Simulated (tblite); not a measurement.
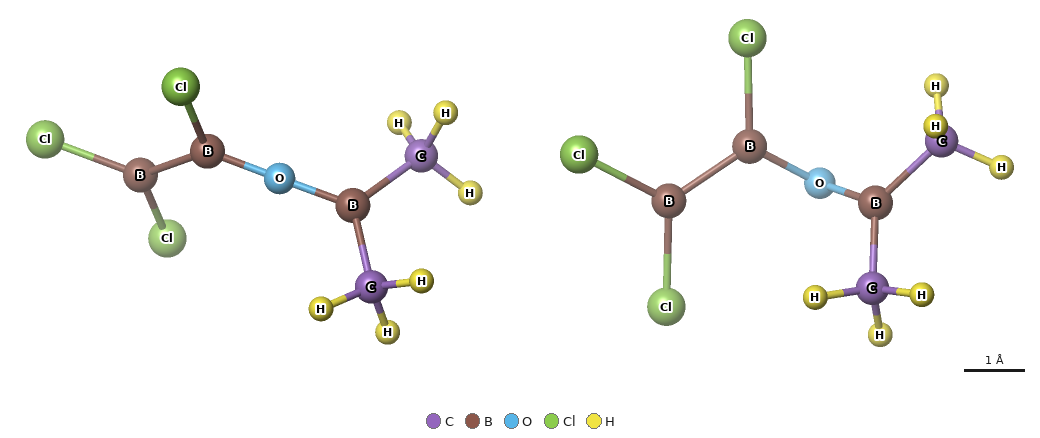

Two geometries of C2H6B3Cl3O, drawn at one scale. One is the start of a relaxation, the other its converged end. The picture is a ball-and-stick view, seen face on.

The calculation used tblite, GFN2-xTB geometry optimisation, gas phase. 

> Which geometry has the lower energy?

The left one is the relaxed one. The atom that moves furthest after the best rigid fit is a Cl atom (2.22 Å). By element the largest moves are Cl 2.22 Å, O 1.56 Å, H 1.19 Å, B 0.94 Å, C 0.72 Å. Some distances before and after: B–O 1.482 → 1.299 Å, B–O 1.471 → 1.317 Å, B–Cl 1.852 → 1.715 Å, B–Cl 1.843 → 1.726 Å. Bond angles that change, for instance: B–O–B 106.5° → 179.2°, B–B–Cl 120.0° → 123.7°, O–B–B 119.6° → 123.1°. Groups turn about B–C by about 50°, B–C by about 30°. After 125 geometry steps the energy has fallen by 45.9 kcal/mol. The run took 2.1 s on 1 thread of Arm Neoverse N1, with other jobs on the host.
